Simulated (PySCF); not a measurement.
## Electronic structure of C$_{6}$H$_{6}$N$_{2}$Si (SMILES C=C/C(C#N)=C\[SiH2]C#N) in real space

Input

```
{"job": {"kind": "nmr", "xc": "PBE0", "basis": "pcSseg-1"}, "charge": 0, "multiplicity": 1}
C     -1.329554    -2.024323    -0.644269
C     -0.489793    -1.019654    -0.417902
C     -0.903230     0.285456     0.070728
C     -2.283235     0.468067     0.355263
N     -3.390701     0.650310     0.588087
C     -0.074538     1.330951     0.268200
Si     1.777693     1.374011    -0.060741
C      2.548474    -0.074022     0.840411
N      3.022740    -0.964274     1.383000
H     -0.981875    -2.977009    -1.004125
H     -2.390379    -1.926958    -0.476993
H      0.572390    -1.136543    -0.589139
H     -0.522036     2.247294     0.635573
H      2.087290     1.183598    -1.480625
H      2.352339     2.591085     0.510619
```

Launched as:

```sh
OMP_NUM_THREADS=1 python probes_run.py task.json out
```

Geometry: GFN2-xTB.

Theory: PBE0/pcSseg-1, SCF density, gas phase, non-relativistic (PySCF 2.14.0).

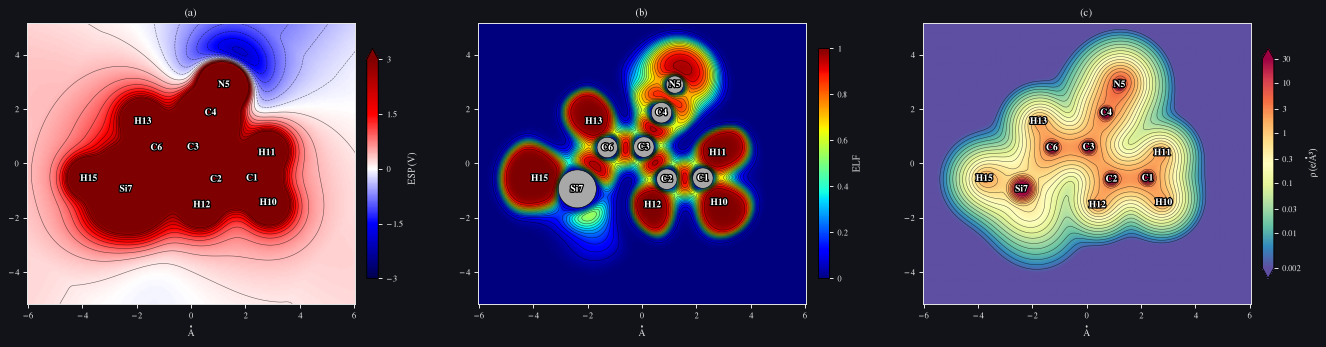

Figure 1. (a) electrostatic potential; (b) ELF; (c) total electron density on the plane of atoms C3, C2 and H12. Grey discs cover the atomic cores in the ELF map.

### What do the fields say about this system?

Atoms in the plane: C, N, Si and H.
C–N (1.15 Å): the density is about 3.6 e/Å³ at the midpoint; the ELF peaks at about 0.85 between the atoms; a multiple bond.
C–C (1.33 Å): ρ is about 2.3 e/Å³ halfway; the ELF peaks at about 0.95 between the atoms (a multiple bond).
C–Si (1.88 Å): ρ at the midpoint is about 0.94 e/Å³; the ELF peaks at about 0.95 between the atoms (a shared electron pair).
C–H (1.08 Å): the density is about 2.1 e/Å³ at the midpoint; the ELF climbs to about 1 towards the hydrogen, as it does in any bond to H: a covalent bond by its length.
C–C (1.42 Å): ρ is about 1.9 e/Å³ halfway; the ELF peaks at about 0.95 between the atoms; a covalent bond.
The ELF also peaks beside N5, away from the bonds: lone-pair regions.
In this plane, outside the dense part of the molecule, the potential is most negative (−1.9 V) near N5.

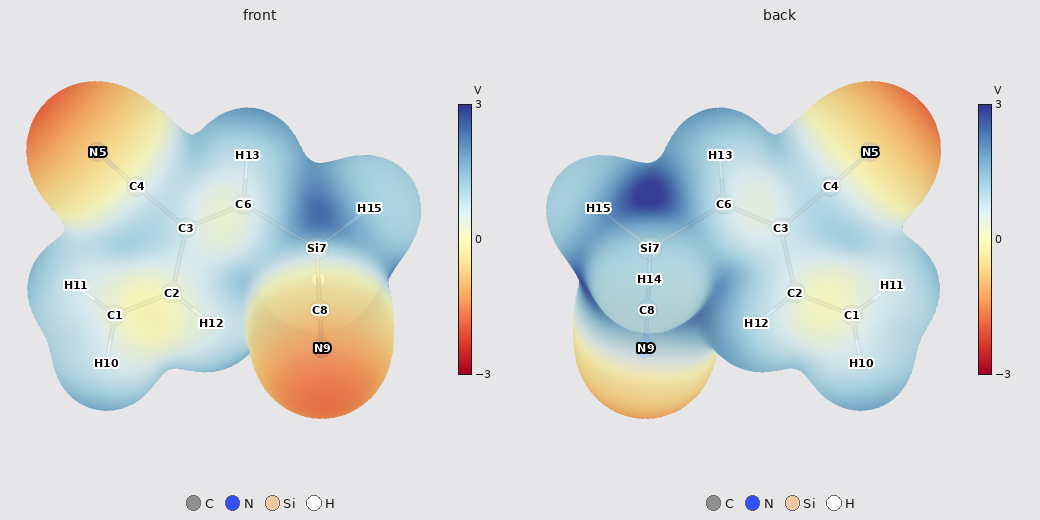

Figure 2. The electrostatic potential painted on the density surface at 0.004 e/bohr³, seen from the front and from behind; red is negative and blue positive.

### Where is the surface potential most negative and most positive?

The most negative region (about −1.8 V) lies over N5 and N9, the most positive (about +2.9 V) over Si7.

Time and hardware: the PBE0/pcSseg-1 NMR shielding run behind this (15 atoms in its input) took 42 s of wall time on one thread of Arm Neoverse V1, with a peak memory of 0.83 GiB. The host was shared, so the time is rough.
